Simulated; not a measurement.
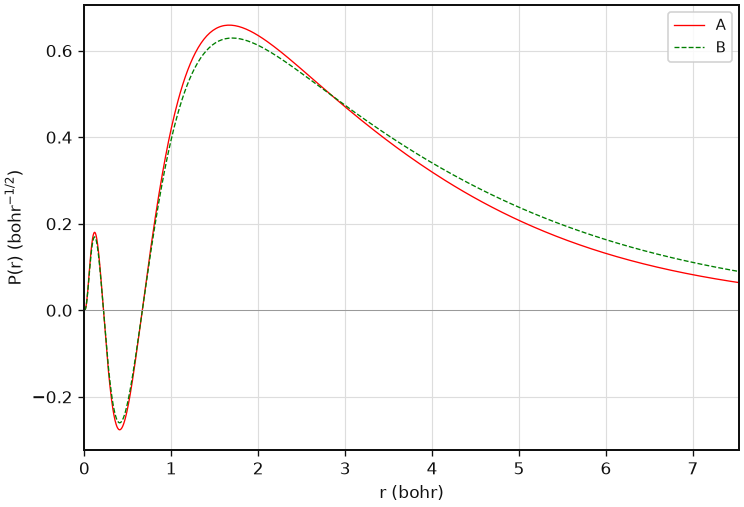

The neutral hafnium atom was computed in two configurations: [Xe] 4f14 5d2 6s2; [Xe] 4f14 5d3 6s1. Method: scalar-relativistic Kohn-Sham, r2SCAN, spin-unpolarised, spherical densities, finite nucleus; computed with the in-house radial solver.

The plot shows P(r) = r R(r) of the 5d orbital in both runs (large components where relativistic).

Assign A and B.

Answer. A is [Xe] 4f14 5d2 6s2 (⟨r⟩ = 2.49 bohr, eigenvalue −2.59 eV); B is [Xe] 4f14 5d3 6s1 (⟨r⟩ = 2.69 bohr, eigenvalue −1.87 eV). The orbital is smaller where the other electrons screen the nucleus less.

Run times: of two timed runs behind this, the shorter took 0.21 s of wall time and the longer 0.22 s, on one thread (processor not recorded).
